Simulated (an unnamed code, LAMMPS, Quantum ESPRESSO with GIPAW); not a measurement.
# P8Al4Ca3O29: 27Al MQMAS, from peak positions to sites

The model is an aluminophosphate glass of 44 atoms, P8Al4Ca3O29, relaxed by DFT; shifts by GIPAW (PBE, against aqueous Al3+), field gradients by PAW. The triple-quantum MAS spectrum is simulated at 11.7 T (129.9 MHz, spin 5/2), sheared, with both axes in ppm so that δ_F1 = δ_iso − (10/17) δ_QIS and the centre of gravity δ_F2 = δ_iso + δ_QIS.

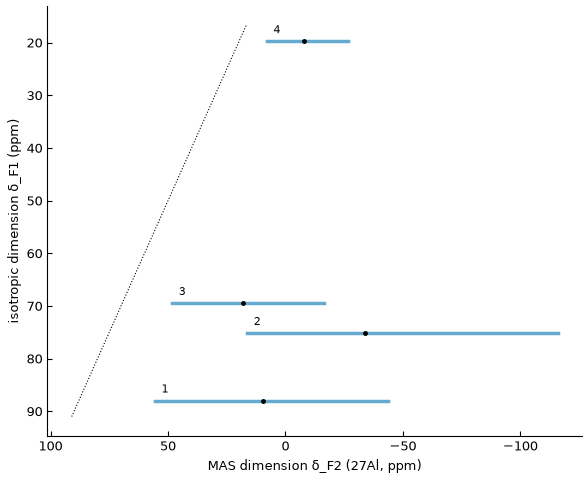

Each bar is the ridge of one atom, or of like atoms, drawn over its width; the dot is its centre of gravity, and the dotted line is δ_F1 = δ_F2.

```csv
ridge,atoms,δ_F1 (ppm),δ_F2 (ppm)
1,1,87.99,9.65
2,1,75.16,-34.03
3,1,69.48,18.22
4,1,19.77,-8.05
```

Q: What are the isotropic shift and the quadrupolar product behind each ridge?

δ_iso = (17 δ_F1 + 10 δ_F2) / 27 and δ_QIS = (17/27)(δ_F2 − δ_F1) = −6000 (P_Q/ν0)² ppm, with P_Q = |C_Q| (1 + η²/3)^½.

```csv
ridge,δ_iso (ppm),P_Q (MHz),surroundings in the model,mean bond (Å),bridge angle (°)
1,59.0,11.78,Al[4],1.748,137
2,34.7,13.91,Al[4],1.772,144
3,50.5,9.53,Al[4],1.765,141
4,9.5,7.02,Al[5],1.893,140
```

The last columns come from the model and can't be read from the spectrum alone. Sites with P_Q over about 8 MHz are hard to excite and would be weak in a measured spectrum. By surroundings the 27Al shifts are Al[4]: 34.7 to 59.0; Al[5]: 9.5 ppm. The shares of structural units belong to this one small cell, cooled at 100 K/ps, and are not those of a real glass; strain and the lack of motion tend to raise C_Q of tetrahedral and modifier sites. In tests on four oxide crystals this set-up gave field gradients 4 to 9 % above those of a second PAW code at oxygen, and 6 % below at Al in corundum. The response used a single k-point, (¼, ¼, ¼). In tests on three oxide cells of about 25 atoms that left errors of 1 to 3.5 ppm on Si and Al, under 1 ppm on B, Li and H and 5 to 12 ppm on O (r.m.s., against a shifted 2×2×2 mesh); other nuclei were not tested. Spans missed by up to 10 ppm on Si and Al and by tens of ppm on O, so none are given for anions. The reference line of 27Al has a scatter of 4.0 ppm.

Measured cost of this study's runs, whether or not they are used above (PBE, Ca3Al4P8O29, 44 atoms), on shared hosts:

| program | run | k-mesh | cutoff | hardware | wall time |
| --- | --- | --- | --- | --- | --- |
| unnamed code | SCF and fields at the nuclei | 2×2×2 | 420 eV | 8 threads of Intel Xeon at 2.60GHz (Ice Lake) | 11 s |

Each time is that of one step. Some steps read the files of earlier runs, which need not all be listed here.

[Logs are printed without paths, hosts, clocks, repeated set-up lines and the standing remarks that a program may print on its own settings, such as how far it seeks lower states.]

[Hosts, paths, dates, database ids (printed as entryN), source tags and the programs' standing remarks are cut or masked in the printed files.]

[Where a shifted k mesh is named, it is that of the shielding runs; field gradients and relaxations by the unnamed code can have run on the unshifted mesh.]

[This study's Quantum ESPRESSO runs used a patched development version (8.0dev).]
